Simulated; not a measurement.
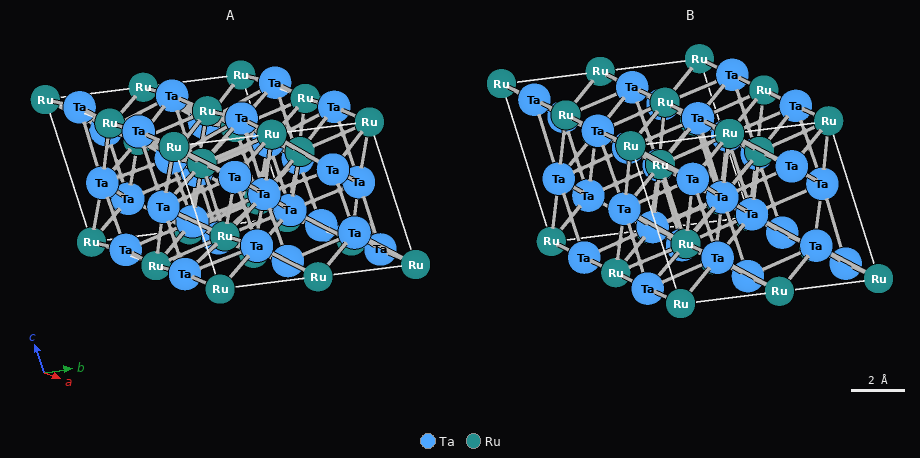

Two geometries of a crystal of Ta$_{8}$Ru$_{5}$ (a generated structure, set up in P1) (coarse preliminary run), drawn at one scale. One is the start of a relaxation, the other its converged end. Style: ball-and-stick. Shown: the larger cell on standard axes (2 times the calculation's cell), slightly off an axis.

All numbers below come from DFT PBEsol, scalar-relativistic, plane waves, PAW. Set-up: plane-wave cutoff 420 eV; k-point mesh 3 × 2 × 2; occupations gaussian; smearing width 0.1 eV; mesh shifted by (0, 0.5, 0.5); no spin polarisation; cell and atoms relaxed; force threshold 0.04 eV/Å; at most 50 steps.

**Which one is relaxed?**

Structure A is the relaxed one. Case: 3 of 8 Ru atoms taken out at random. The atom that moves furthest relative to the cell is a Ta atom (0.26 Å roughly along [−1 0 −3]). Largest moves by element: Ta 0.26 Å, Ru 0.05 Å. The volume changes by −7.7 %, with a 10.910 → 10.871 Å (−0.4 %), b 8.552 → 8.444 Å (−1.3 %), c 6.774 → 6.165 Å (−9.0 %), β 128.4° → 126.1°. Among the contacts that change: Ta–Ta 3.378 → 2.775 Å, Ta–Ta 3.398 → 2.936 Å, Ta–Ta 3.385 → 2.964 Å, Ru–Ru 3.371 → 3.055 Å. New bonds form, among them: Ta–Ta (3.38 → 2.78 Å). The space group (tolerance 0.01 Å) goes from P1 (No. 1) to Cm (No. 8). Over 6 accepted moves (7 points after the start) the energy falls by 133 meV per atom. The largest force component goes from 0.98 to 0.032 eV/Å. The pressure goes from −11.83 to 0.02 GPa. At 1 point the geometry stayed and the basis and grid were re-selected for the new cell (energy shift of 0.3 meV per atom at most each time).

Limits of the set-up: the k-point mesh is coarse for a cell with partly filled bands.

Cost: the PBEsol cell relaxation behind this (13 atoms in its input) took 45 s on 4 threads of Intel Xeon Platinum 8488C (Sapphire Rapids), with a peak memory of 0.92 GiB. The command was `dft run input.yaml --threads 4 --pin off --max-ram 9216MiB --backend cpu --events-out ev --progress --plain --runs-dir out`. The host was shared, so the time is rough. The program was a development build.
